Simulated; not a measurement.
# Atomic calculation for At⁻

The At⁻ ion in the configuration [Rn]. A Watson sphere of charge 1 and radius 3.54 bohr holds the anion. Computed at this level: scalar-relativistic Kohn-Sham, PBE, spin-polarised, spherical densities, point nucleus (the in-house radial solver).

## Summary

| quantity | value |
| --- | --- |
| outcome | converged |
| total energy (with the Watson sphere's term) | −22892.2695 hartree |
| kinetic energy | 26144.6045 hartree |
| electron–nucleus energy (with the Watson sphere's term) | −57372.0787 hartree |
| Hartree energy | 8746.6290 hartree |
| exchange–correlation energy | −411.424364 hartree |
| radius at density 0.001 e/bohr³ | 4.89 bohr |
| SCF iterations | 13 |
| hardware | 1 CPU thread, shared host |
| wall time | 0.84 s |

## Remarks

The sphere shifts the levels inside it by its charge over its radius, about 8 eV.

## Input
```
Z 85
configuration [Rn]
relativity scalar-relativistic
functional pbe,pbe
spin polarised
nucleus point
c 137.035999084
watson charge 1 radius 3.54 bohr
response adiabatic LDA kernel
```

Energies in input and log are in hartree, lengths in bohr.

## Output
```
1s      1   1.0000       -3525.85688371
2s      1   1.0000        -639.14949229
2p      1   3.0000        -543.37888626
3s      1   1.0000        -155.90712542
3p      1   3.0000        -128.74721744
3d      1   5.0000        -102.36941012
4s      1   1.0000         -36.68349079
4p      1   3.0000         -27.79240834
4d      1   5.0000         -17.90949356
4f      1   7.0000          -7.09803614
5s      1   1.0000          -6.80618841
5p      1   3.0000          -4.24511011
5d      1   5.0000          -1.40916485
6s      1   1.0000          -0.68137152
6p      1   3.0000          -0.23554855
1s      2   1.0000       -3525.85688371
2s      2   1.0000        -639.14949229
2p      2   3.0000        -543.37888626
3s      2   1.0000        -155.90712542
3p      2   3.0000        -128.74721744
3d      2   5.0000        -102.36941012
4s      2   1.0000         -36.68349079
4p      2   3.0000         -27.79240834
4d      2   5.0000         -17.90949356
4f      2   7.0000          -7.09803614
5s      2   1.0000          -6.80618841
5p      2   3.0000          -4.24511011
5d      2   5.0000          -1.40916485
6s      2   1.0000          -0.68137152
6p      2   3.0000          -0.23554855
Etot -22892.26951766805
Ekin 26144.60453282397
Encl -57372.07872601699
Eh 8746.62903923327
Exc -411.42436370830137
err 1.5360630066881032e-08
it 13
```

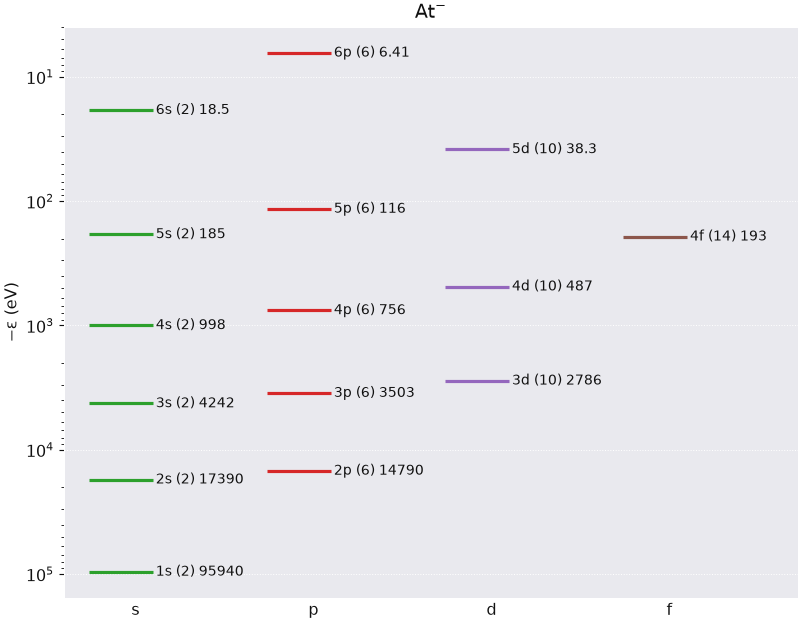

**Figure 1.** All occupied levels, on a logarithmic scale of binding energy, are drawn (occupations in brackets). The highest occupied level is 6p at −6.41 eV. The highest 4 occupied levels, from the top down, are 6p (−6.41 eV), 6s (−18.5 eV), 5d (−38.3 eV), 5p (−115.5 eV).

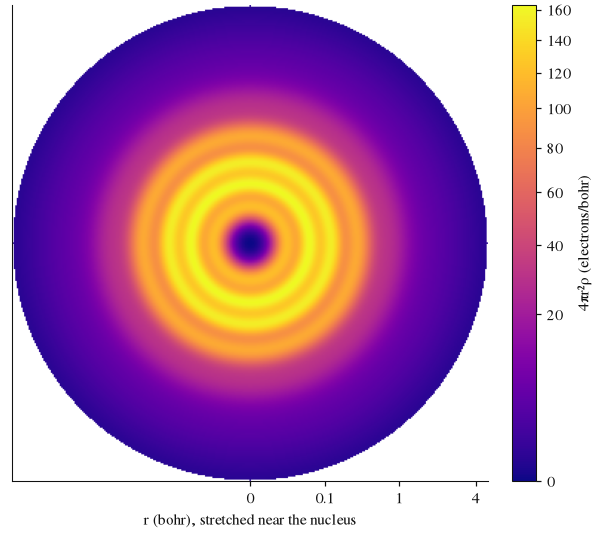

**Figure 2.** The radial density 4πr²ρ as a disc about the nucleus, with the radius drawn as r to the power 0.3. There are 4 maxima, at r = 0.00989, 0.0471, 0.131 and 0.331 bohr, parted by minima at 0.0195, 0.0837 and 0.237 bohr, inside which lie 1.9, 10.9 and 30.1 electrons. The configuration has 6 principal shells, so not every shell has a maximum of its own.

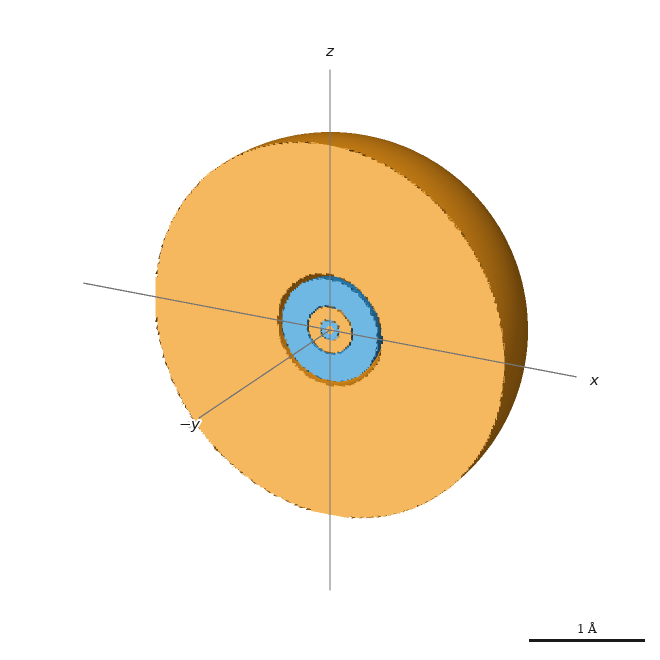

**Figure 3.** One occupied orbital is shown. The surface of constant |ψ| that holds about 95 % of the electron is drawn, orange where ψ is positive and blue where it is negative, with the half in front of the xz plane cut away and the cut face painted. The radial function comes from the spherical calculation and is multiplied by a real spherical harmonic; the overall sign is chosen so that the largest lobe of P(r) is positive; at the scalar-relativistic level it is the large component. It is 6s. It has no angular node and 5 radial nodes, at r = 0.0176, 0.0714, 0.184, 0.410 and 0.930 bohr; only the outer 2 can be made out at this scale. The outermost maximum of P² lies at 1.72 bohr, ⟨r⟩ = 1.98 bohr, 90 % of the charge lies within 2.90 bohr, and the eigenvalue is −18.5 eV, with 2 electrons in the shell.

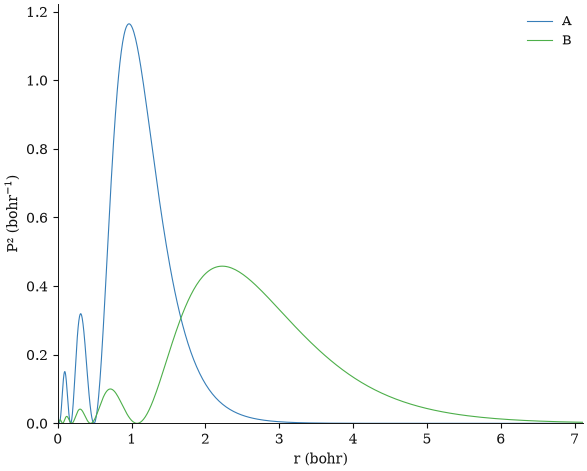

**Figure 4.** The radial probability densities P² of 6p and 5d. A is 5d; B is 6p. 5d: outer maximum at 0.965 bohr, ⟨r⟩ = 1.12 bohr, 2 nodes, eigenvalue −38.3 eV; 6p: outer maximum at 2.23 bohr, ⟨r⟩ = 2.74 bohr, 4 nodes, eigenvalue −6.41 eV. The innermost lobes are too small to be seen at this scale.
